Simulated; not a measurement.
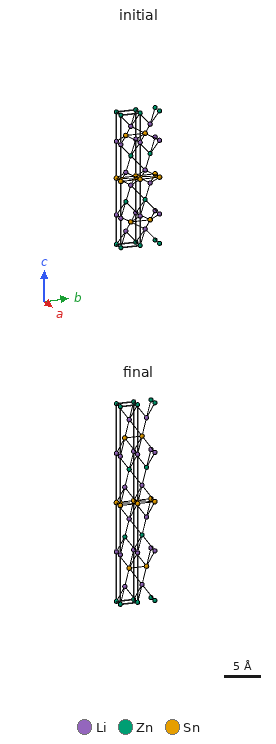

The structure of crystalline Li2ZnSn (built on the layered alpha-NaFeO2 type) (coarse preliminary run) before (top) and after (bottom) a relaxation, at one scale.

A ball-and-stick model of the conventional cell (3 times the calculation's cell), repeated 1 × 2 × 1 with one cell outlined, seen slightly off an axis. Lengths and directions refer to the drawn axes.

Case: layered alpha-NaFeO2 type (R-3m, No. 166).

The calculation used an electronic-structure code, DFT PBE, scalar-relativistic, plane waves, PAW.

Input
```yaml
crystal:
  lattice:
    - [1.7587674826, 1.0154248795, 6.1889693193]
    - [-1.7587674826, 1.0154248795, 6.1889693193]
    - [0.0, -2.0308497591, 6.1889693193]
  atoms:
    - { symbol: Li, position: [0.222, 0.222, 0.222] }
    - { symbol: Li, position: [0.778, 0.778, 0.778] }
    - { symbol: Zn, position: [0.0, 0.0, 0.0] }
    - { symbol: Sn, position: [0.5, 0.5, 0.5] }
basis:
  ecutwfc: 420
kpoints:
  mp_grid: { grid: [6, 6, 6] }
hamiltonian:
  xc: pbe
scf:
  occupations: { method: gaussian, width: 0.1 }
  lower_state_search: "off"
output:
  forces: true
  stress: true
  eigenvalues: true
relax:
  adjacent_minimum: "off"
  f_tol: 0.04
  max_steps: 70
  cell: { stress_tol: 0.4 }
```

Command:
```bash
dft run input.yaml --threads 1 --pin off --max-ram 2560MiB --backend cpu --events-out ev --progress --plain --runs-dir out
```

### Describe what moved and what it gained.

The energy falls by 784 meV per atom in 15 accepted moves (18 points after the start). The largest force component goes from 2.9 to 0.0089 eV/Å. Pressure: 18.92 GPa at the start and 0.23 GPa at the end. The line search rejected the trial step at point 11 of the run. The SCF was repeated twice at an unchanged geometry on a basis and grid sized afresh for the cell, which shifted the energy by 42.9 meV per atom at most. The largest moves relative to the cell, 0.81 Å, are those of Li1 and Li2. Li2 goes along −c. Zn and Sn stay in place. Cell: a = b 3.518 → 3.137 Å (−10.8 %), c 18.567 → 27.707 Å (+49.2 %). Volume +18.7 %. Some distances before and after: Li1–Sn4 2.276 → 2.958 Å, Sn4–Sn4 3.518 → 3.137 Å, Li1–Zn3 2.898 → 2.911 Å. Among the angles between lasting bonds that change: Li1–Sn4–Li1 101.2° → 64.0°, Li1–Sn4–Li2 78.8° → 116.0°, Sn4–Li2–Sn4 101.2° → 64.0°. The space group stays R-3m (No. 166).

The PBE cell relaxation behind this (4 atoms in its input) took 60 s of wall time on one thread of Arm Neoverse V2, with a peak memory of 0.38 GiB. The host was shared, and the program was a development build.
